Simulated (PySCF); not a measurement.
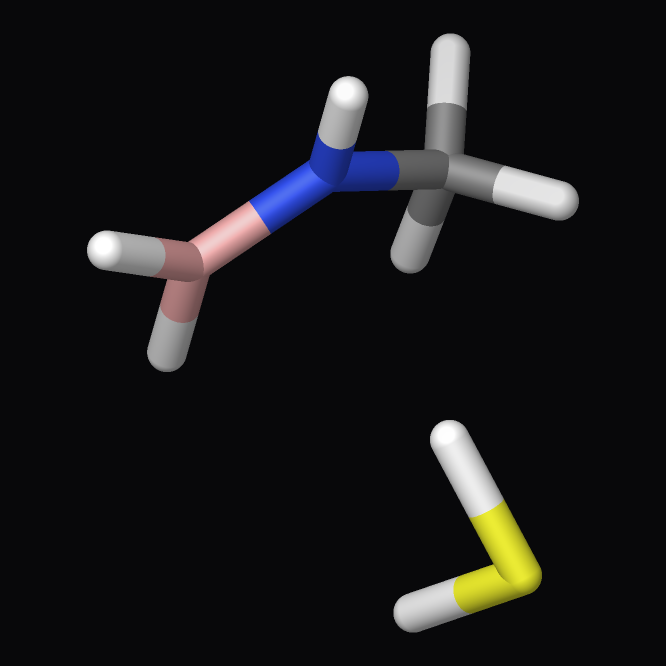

A stick model of a molecule. Colours: boron pink, sulfur yellow, hydrogen white, nitrogen blue, carbon grey.

The geometry was computed by an optimisation with PBE0-D4/def2-TZVP. No frequency run is at hand to confirm it as a minimum.

Description:

Formula CH₈BNS. Judged by distances it falls into 2 fragments: CH6BN, H2S. The point group is C1. Coordination: 1 B trigonal planar; 1 S bent; 1 N trigonal planar; 1 C tetrahedral.

The PBE0-D4/def2-TZVP run behind this (12 atoms in its input) needed 9.9 min (wall time) on 4 threads of Arm Neoverse V2. The host was shared with other jobs, which can slow a run.
